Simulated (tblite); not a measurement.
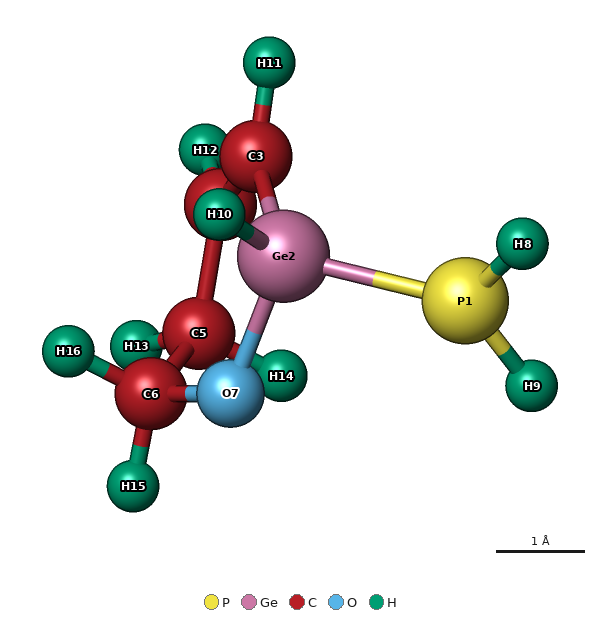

**Figure 1.** The structure as given in the input (ball-and-stick view, seen at a tilt; atoms are numbered from 1 in the order of the input). Sticks mark near contacts.

Saddle-point search, with input and output: C₄H₉GeOP

C₄H₉GeOP, computed with GFN2-xTB saddle search (eigenvector following) and harmonic vibrations, gas phase (tblite 0.8.0).

The run did not end well.

Input
```
{"job": {"xc": "GFN2-xTB", "basis": "xTB", "kind": "saddle"}, "charge": 0, "multiplicity": 1}
P      3.035572    -0.076956    -0.295321
Ge     1.066548     0.900735     0.071854
C     -0.370344     0.816735    -1.270351
C     -1.400113     0.000708    -1.083182
C     -1.568568    -0.893890     0.108222
C     -1.008303    -0.289134     1.395605
O      0.388814    -0.100176     1.368342
H      4.122027     0.582156    -0.742092
H      3.279147    -1.390026    -0.120414
H      1.381455     2.320394     0.543101
H     -0.324661     1.433117    -2.156101
H     -2.194883    -0.047530    -1.821829
H     -2.627665    -1.111580     0.257735
H     -1.054326    -1.840607    -0.082994
H     -1.204364    -0.965234     2.235644
H     -1.520337     0.661288     1.591780
```

The first line tells a small driver script what to run in tblite; the rest is the geometry in Å.

Launched with:
```bash
OMP_NUM_THREADS=1 python <driver script> task.json out
```

Log
```
step      E/eV     max force
  0    -587.80284   0.3296
  1    -587.81316   0.5301
  2    -587.84995   0.9947
  3    -587.83972   0.8763
  4    -587.82035   0.6414
  5    -587.82892   0.7544
  6    -587.84061   0.8850
  7    -587.85195   0.9918
  8    -587.86444   1.0962
  9    -587.87889   1.2017
 10    -587.89930   1.3312
 11    -587.92527   1.4684
 12    -587.95132   1.5855
 13    -587.97762   1.6874
 14    -588.00728   1.7836
 15    -588.04082   1.8756
 16    -588.07029   1.9401
 17    -588.10202   1.9957
 18    -588.13172   2.0376
 19    -588.16046   2.0698
 20    -588.19324   2.0953
 21    -588.22401   2.0983
 22    -588.25769   2.0944
 23    -588.30636   2.0753
 24    -588.37799   2.0149
 25    -588.48808   1.8639
 26    -588.66098   1.5529
 27    -588.88064   0.9343
 28    -588.99239   0.6651
 29    -589.05418   0.6055
 30    -589.09374   0.3466
 31    -589.12408   0.1783
 32    -589.11340   0.1501
 33    -589.10667   0.1026
 34    -589.09684   0.0899
 35    -589.07847   0.1393
 36    -589.06743   0.1009
 37    -589.05286   0.3181
 38    -589.06223   0.0892
 39    -589.05332   0.0934
 40    -589.04521   0.1303
 41    -589.03739   0.0998
 42    -589.02646   0.1033
 43    -589.01405   0.1041
 44    -589.00344   0.1083
 45    -588.99053   0.2105
 46    -588.99890   0.1122
 47    -588.99260   0.1151
 48    -588.98456   0.1171
 49    -588.97924   0.1193
 50    -588.97533   0.1213
 51    -588.97042   0.1237
 52    -588.96511   0.1247
 53    -588.96080   0.1256
 54    -588.95642   0.1266
 55    -588.95196   0.1276
 56    -588.94424   0.1313
 57    -588.93784   0.1324
 58    -588.93278   0.1345
 59    -588.92877   0.1353
 60    -588.92448   0.1351
 61    -588.91934   0.1384
 62    -588.91408   0.1406
 63    -588.90731   0.1421
 64    -588.90176   0.1435
 65    -588.89617   0.1456
 66    -588.89013   0.1485
 67    -588.88404   0.1498
 68    -588.87781   0.1513
 69    -588.87305   0.1526
 70    -588.87083   0.1534
lowest wavenumbers (cm-1): -71.5 53.7 84.7 119.9 164.7 251.7
```

Trajectory as extended XYZ (Å, eV, eV/Å), 12 frames, from step=0 to step=70
```
16
Properties=species:S:1:pos:R:3:forces:R:3 step=0 energy=-587.80284
P     3.0356   -0.0770   -0.2953    0.0820   0.0630   0.3130
Ge    1.0665    0.9007    0.0719   -0.0420  -0.0100  -0.0710
C    -0.3703    0.8167   -1.2704    0.0240   0.0010   0.0050
C    -1.4001    0.0007   -1.0832    0.0100   0.0180  -0.0090
C    -1.5686   -0.8939    0.1082   -0.0060   0.0020  -0.0130
C    -1.0083   -0.2891    1.3956   -0.0070   0.0010  -0.0070
O     0.3888   -0.1002    1.3683   -0.0100   0.0170   0.0010
H     4.1220    0.5822   -0.7421   -0.0340  -0.0240  -0.1240
H     3.2791   -1.3900   -0.1204   -0.0280  -0.0240  -0.1260
H     1.3815    2.3204    0.5431    0.0070  -0.0210   0.0060
H    -0.3247    1.4331   -2.1561   -0.0030  -0.0070   0.0060
H    -2.1949   -0.0475   -1.8218    0.0000  -0.0210  -0.0060
H    -2.6277   -1.1116    0.2577   -0.0100  -0.0020   0.0180
H    -1.0543   -1.8406   -0.0830    0.0160   0.0030  -0.0030
H    -1.2044   -0.9652    2.2356    0.0010   0.0060  -0.0050
H    -1.5203    0.6613    1.5918    0.0000  -0.0030   0.0160
16
Properties=species:S:1:pos:R:3:forces:R:3 step=6 energy=-587.84061
P     3.0191   -0.0810   -0.2704    0.2970   0.1800   0.8140
Ge    1.0581    0.9219    0.0896   -0.0270  -0.0230  -0.1220
C    -0.3654    0.8368   -1.2568   -0.0490   0.0160  -0.0170
C    -1.3802   -0.0009   -1.0858   -0.0170  -0.0050  -0.0120
C    -1.5445   -0.8989    0.1037   -0.0020   0.0000  -0.0020
C    -1.0208   -0.2812    1.4006    0.0120   0.0050  -0.0080
O     0.3723   -0.0593    1.3985    0.0040   0.0150  -0.0310
H     4.0768    0.5345   -0.8385   -0.1250  -0.0870  -0.2770
H     3.2346   -1.4039   -0.1212   -0.0920  -0.0470  -0.3060
H     1.3983    2.3319    0.5717    0.0120  -0.0500  -0.0120
H    -0.3148    1.4528   -2.1417   -0.0170   0.0040  -0.0180
H    -2.1614   -0.0691   -1.8367   -0.0120  -0.0140  -0.0080
H    -2.5994   -1.1467    0.2382    0.0030  -0.0010   0.0040
H    -0.9986   -1.8300   -0.0789   -0.0010   0.0040   0.0010
H    -1.2159   -0.9632    2.2361    0.0100   0.0050  -0.0050
H    -1.5582    0.6563    1.5916    0.0050  -0.0020  -0.0010
16
Properties=species:S:1:pos:R:3:forces:R:3 step=12 energy=-587.95132
P     3.0379   -0.0730   -0.2096    0.5650   0.2570   1.4590
Ge    1.0549    0.9217    0.0830   -0.0060  -0.0550  -0.2190
C    -0.3706    0.8400   -1.2560   -0.0850   0.0320  -0.0350
C    -1.3802   -0.0039   -1.0866   -0.0360  -0.0130  -0.0180
C    -1.5438   -0.8994    0.1049   -0.0020   0.0020  -0.0050
C    -1.0257   -0.2776    1.4022    0.0240   0.0110  -0.0120
O     0.3660   -0.0477    1.4026    0.0140   0.0250  -0.0570
H     4.0646    0.5338   -0.8489   -0.2430  -0.1430  -0.4890
H     3.2327   -1.4114   -0.1706   -0.1920  -0.0350  -0.5470
H     1.4178    2.3257    0.5696   -0.0050  -0.0800  -0.0200
H    -0.3157    1.4529   -2.1422   -0.0340   0.0100  -0.0350
H    -2.1573   -0.0780   -1.8406   -0.0270  -0.0210  -0.0120
H    -2.5980   -1.1511    0.2369    0.0020  -0.0020   0.0040
H    -0.9936   -1.8286   -0.0742   -0.0020   0.0010   0.0010
H    -1.2199   -0.9604    2.2377    0.0180   0.0090  -0.0100
H    -1.5691    0.6568    1.5919    0.0080   0.0020  -0.0050
16
Properties=species:S:1:pos:R:3:forces:R:3 step=19 energy=-588.16046
P     3.0811   -0.0590   -0.1184    0.8050   0.2600   1.8890
Ge    1.0532    0.9166    0.0550    0.0840  -0.1160  -0.2810
C    -0.3970    0.8511   -1.2604   -0.0730   0.0200  -0.0520
C    -1.3983   -0.0017   -1.0876   -0.0320  -0.0100  -0.0200
C    -1.5534   -0.8983    0.1040    0.0080   0.0010  -0.0090
C    -1.0323   -0.2778    1.4014    0.0420   0.0190  -0.0220
O     0.3557   -0.0278    1.3946    0.0190   0.0310  -0.0780
H     4.0700    0.5238   -0.8552   -0.4240  -0.1980  -0.6020
H     3.2732   -1.4069   -0.1905   -0.3090   0.0360  -0.7230
H     1.4756    2.3057    0.5487   -0.1020  -0.0810  -0.0280
H    -0.3450    1.4627   -2.1473   -0.0450   0.0150  -0.0440
H    -2.1747   -0.0839   -1.8415   -0.0420  -0.0050  -0.0010
H    -2.6062   -1.1548    0.2396    0.0120   0.0020   0.0050
H    -1.0006   -1.8253   -0.0791    0.0010  -0.0030   0.0020
H    -1.2128   -0.9708    2.2323    0.0330   0.0190  -0.0170
H    -1.5885    0.6464    1.6045    0.0230   0.0090  -0.0180
16
Properties=species:S:1:pos:R:3:forces:R:3 step=25 energy=-588.48808
P     3.1299   -0.0456    0.0133    0.8560   0.1110   1.6520
Ge    1.0505    0.9297    0.0162    0.2410  -0.2060  -0.2250
C    -0.4484    0.8887   -1.2608    0.0390  -0.0670  -0.0850
C    -1.4223    0.0031   -1.0918    0.0120  -0.0110  -0.0170
C    -1.5531   -0.8947    0.1015    0.0280  -0.0170  -0.0200
C    -1.0241   -0.2758    1.3969    0.0480   0.0250  -0.0340
O     0.3598   -0.0141    1.3703    0.0090   0.0470  -0.0690
H     4.0825    0.4563   -0.8541   -0.6030  -0.1570  -0.4920
H     3.2572   -1.4015   -0.2158   -0.4000   0.2020  -0.6340
H     1.5072    2.3065    0.5401   -0.2080  -0.0570  -0.0420
H    -0.4013    1.4925   -2.1534   -0.0540   0.0180  -0.0310
H    -2.1822   -0.1243   -1.8581   -0.0530   0.0810   0.0620
H    -2.5985   -1.1768    0.2478    0.0250   0.0290  -0.0100
H    -0.9816   -1.8077   -0.0944   -0.0120  -0.0370   0.0200
H    -1.1915   -0.9783    2.2236    0.0580   0.0300  -0.0260
H    -1.5841    0.6419    1.6187    0.0120   0.0080  -0.0490
16
Properties=species:S:1:pos:R:3:forces:R:3 step=31 energy=-589.12408
P     3.2422   -0.0737    0.3238    0.0560  -0.0670  -0.0450
Ge    1.1580    0.8591   -0.0225    0.0050   0.0570   0.0640
C    -0.3256    0.7891   -1.3315   -0.1370  -0.1140   0.0030
C    -1.3967    0.0456   -1.0741    0.0880   0.0750  -0.0810
C    -1.4923   -0.9072    0.0791    0.0050  -0.0010  -0.0060
C    -0.9671   -0.3005    1.3855   -0.0130   0.0070   0.0230
O     0.3967    0.0153    1.3561   -0.0240  -0.0110   0.0180
H     3.8410    0.3977   -0.8394   -0.0830  -0.0090  -0.0390
H     2.9520   -1.3149   -0.2363   -0.0510   0.0970  -0.0310
H     1.2862    2.3651    0.3245   -0.0420  -0.0430   0.0300
H    -0.3333    1.4754   -2.1666    0.0510  -0.0390   0.0210
H    -2.2753    0.1049   -1.7173    0.1410   0.0040   0.0660
H    -2.5295   -1.2096    0.2344    0.0140  -0.0030  -0.0130
H    -0.9042   -1.8032   -0.1417    0.0050   0.0130   0.0190
H    -1.0916   -1.0331    2.1934   -0.0290   0.0400  -0.0080
H    -1.5606    0.5899    1.6326    0.0140  -0.0060  -0.0210
16
Properties=species:S:1:pos:R:3:forces:R:3 step=38 energy=-589.06223
P     3.2789   -0.0344    0.4037    0.0040  -0.0180  -0.0570
Ge    1.1723    0.7809   -0.0919    0.0000   0.0190   0.0470
C    -0.3272    0.7145   -1.3879    0.0120   0.0030   0.0240
C    -1.4475    0.0862   -1.0584    0.0350  -0.0170  -0.0100
C    -1.5593   -0.8779    0.0835    0.0120  -0.0100   0.0030
C    -0.9518   -0.3375    1.3839   -0.0120   0.0130   0.0040
O     0.4117   -0.0364    1.2993   -0.0100  -0.0100   0.0290
H     3.9257    0.5076   -0.7008   -0.0530  -0.0080  -0.0580
H     3.1230   -1.2732   -0.2038   -0.0520   0.0170  -0.0510
H     1.2436    2.3077    0.1735   -0.0100   0.0110   0.0880
H    -0.3179    1.3990   -2.2239    0.0320  -0.0060   0.0150
H    -2.3533    0.2469   -1.6369    0.0530  -0.0540  -0.0400
H    -2.6057   -1.1240    0.2735    0.0220   0.0000  -0.0140
H    -1.0329   -1.7999   -0.1811    0.0100   0.0030   0.0290
H    -1.0449   -1.1067    2.1609   -0.0400   0.0330   0.0200
H    -1.5149    0.5473    1.7065   -0.0030   0.0230  -0.0290
16
Properties=species:S:1:pos:R:3:forces:R:3 step=44 energy=-589.00344
P     3.2935   -0.0419    0.4490   -0.0010  -0.0400  -0.0780
Ge    1.1826    0.7061   -0.1404    0.0020   0.0270   0.0560
C    -0.3330    0.6531   -1.4225   -0.0130  -0.0060   0.0420
C    -1.4801    0.0986   -1.0527    0.0640   0.0010  -0.0270
C    -1.6262   -0.8464    0.1007    0.0220  -0.0060   0.0150
C    -0.9459   -0.3580    1.3858   -0.0210   0.0130   0.0050
O     0.4206   -0.0937    1.2568    0.0060  -0.0080   0.0350
H     3.9823    0.6680   -0.5290   -0.0520  -0.0150  -0.0660
H     3.3119   -1.2178   -0.2911   -0.0690   0.0310  -0.0510
H     1.2507    2.2435    0.0889   -0.0140   0.0170   0.1060
H    -0.3072    1.3174   -2.2740    0.0360   0.0060   0.0130
H    -2.3879    0.3001   -1.6161    0.0650  -0.0640  -0.0470
H    -2.6814   -1.0129    0.3229    0.0020  -0.0120  -0.0140
H    -1.1815   -1.8051   -0.1800    0.0290  -0.0210   0.0260
H    -1.0315   -1.1450    2.1463   -0.0500   0.0430   0.0200
H    -1.4669    0.5340    1.7555   -0.0070   0.0340  -0.0360
16
Properties=species:S:1:pos:R:3:forces:R:3 step=50 energy=-588.97533
P     3.2883   -0.0588    0.4661    0.0250  -0.0240  -0.0870
Ge    1.1868    0.6846   -0.1600   -0.0030   0.0280   0.0600
C    -0.3324    0.6289   -1.4371    0.0240   0.0120   0.0320
C    -1.4868    0.1019   -1.0524    0.0350  -0.0210  -0.0110
C    -1.6509   -0.8294    0.1103    0.0170  -0.0060   0.0010
C    -0.9407   -0.3685    1.3892   -0.0140   0.0200   0.0080
O     0.4230   -0.0998    1.2434   -0.0040  -0.0160   0.0350
H     3.9917    0.7303   -0.4400   -0.0510  -0.0300  -0.0600
H     3.3743   -1.1861   -0.3411   -0.0720   0.0250  -0.0600
H     1.2627    2.2275    0.0440   -0.0190   0.0140   0.1190
H    -0.3004    1.2782   -2.3001    0.0370   0.0050   0.0200
H    -2.3916    0.3108   -1.6174    0.0480  -0.0660  -0.0510
H    -2.7091   -0.9548    0.3466    0.0050  -0.0170  -0.0200
H    -1.2494   -1.8058   -0.1753    0.0360  -0.0170   0.0240
H    -1.0123   -1.1734    2.1325   -0.0530   0.0490   0.0320
H    -1.4530    0.5144    1.7912   -0.0090   0.0440  -0.0410
16
Properties=species:S:1:pos:R:3:forces:R:3 step=57 energy=-588.93784
P     3.2844   -0.0850    0.4842    0.0220  -0.0210  -0.0730
Ge    1.1906    0.6463   -0.1895   -0.0030   0.0320   0.0620
C    -0.3421    0.6055   -1.4526    0.0240   0.0140   0.0330
C    -1.5036    0.1112   -1.0462    0.0360  -0.0250  -0.0120
C    -1.6688   -0.8210    0.1155    0.0170  -0.0110   0.0010
C    -0.9412   -0.3716    1.3895   -0.0170   0.0200   0.0070
O     0.4199   -0.1008    1.2295   -0.0040  -0.0190   0.0380
H     3.9928    0.7850   -0.3397   -0.0350  -0.0270  -0.0710
H     3.4604   -1.1562   -0.3817   -0.0830   0.0150  -0.0760
H     1.2855    2.1946   -0.0210   -0.0210   0.0210   0.1290
H    -0.3077    1.2563   -2.3144    0.0370   0.0040   0.0220
H    -2.4132    0.3489   -1.5917    0.0480  -0.0740  -0.0550
H    -2.7262   -0.9355    0.3616    0.0140  -0.0170  -0.0230
H    -1.2799   -1.8008   -0.1763    0.0330  -0.0100   0.0280
H    -1.0033   -1.1842    2.1252   -0.0570   0.0500   0.0360
H    -1.4475    0.5073    1.8076   -0.0110   0.0470  -0.0450
16
Properties=species:S:1:pos:R:3:forces:R:3 step=63 energy=-588.90731
P     3.2775   -0.1019    0.4986    0.0360  -0.0240  -0.0950
Ge    1.1931    0.6289   -0.2105   -0.0040   0.0340   0.0640
C    -0.3469    0.5899   -1.4650    0.0250   0.0150   0.0340
C    -1.5122    0.1176   -1.0435    0.0370  -0.0250  -0.0130
C    -1.6811   -0.8111    0.1203    0.0180  -0.0100   0.0000
C    -0.9374   -0.3775    1.3909   -0.0180   0.0210   0.0080
O     0.4186   -0.0912    1.2197    0.0000  -0.0240   0.0390
H     3.9942    0.8146   -0.2677   -0.0400  -0.0390  -0.0650
H     3.5047   -1.1335   -0.4040   -0.0860   0.0250  -0.0700
H     1.2996    2.1813   -0.0717   -0.0250   0.0230   0.1380
H    -0.3112    1.2360   -2.3304    0.0370   0.0060   0.0240
H    -2.4234    0.3686   -1.5803    0.0460  -0.0760  -0.0580
H    -2.7378   -0.9100    0.3752    0.0100  -0.0200  -0.0240
H    -1.3105   -1.7962   -0.1772    0.0370  -0.0160   0.0270
H    -0.9827   -1.2044    2.1121   -0.0630   0.0550   0.0400
H    -1.4445    0.4889    1.8333   -0.0110   0.0540  -0.0490
16
Properties=species:S:1:pos:R:3:forces:R:3 step=70 energy=-588.87083
P     3.2499   -0.0879    0.5290    0.0190  -0.0080  -0.0570
Ge    1.1874    0.6524   -0.2373   -0.0030   0.0320   0.0700
C    -0.3688    0.6157   -1.4725    0.0300   0.0140   0.0360
C    -1.5244    0.1352   -1.0348    0.0360  -0.0270  -0.0130
C    -1.6506   -0.8249    0.1076    0.0190  -0.0080   0.0050
C    -0.9321   -0.3767    1.3893   -0.0090   0.0260   0.0230
O     0.3989    0.0118    1.2257   -0.0260  -0.0400   0.0430
H     4.0037    0.7324   -0.3032   -0.0180  -0.0160  -0.0940
H     3.4399   -1.1980   -0.2814   -0.0810  -0.0050  -0.0940
H     1.3343    2.2070   -0.1641   -0.0290   0.0220   0.1490
H    -0.3489    1.2870   -2.3189    0.0380   0.0080   0.0210
H    -2.4504    0.4047   -1.5352    0.0430  -0.0780  -0.0620
H    -2.7004   -0.9857    0.3572    0.0040  -0.0220  -0.0220
H    -1.2240   -1.7813   -0.2066    0.0400  -0.0220   0.0280
H    -0.9173   -1.2291    2.0832   -0.0700   0.0800   0.0340
H    -1.4971    0.4375    1.8621    0.0080   0.0440  -0.0660
```

What the run reported

| quantity | value |
| --- | --- |
| outcome | not converged |
| total energy | −588.8708 eV |
| point group | C1 |
| hardware | 1 CPU thread, shared host |
| wall time | 21 s |
| peak memory | 0.2 GiB |

Diagnosis

The run did not converge. At least one of its steps failed, so the values that rest on that step are not results.

Hardware: one thread of Arm Neoverse N1. The machine was shared with other jobs.
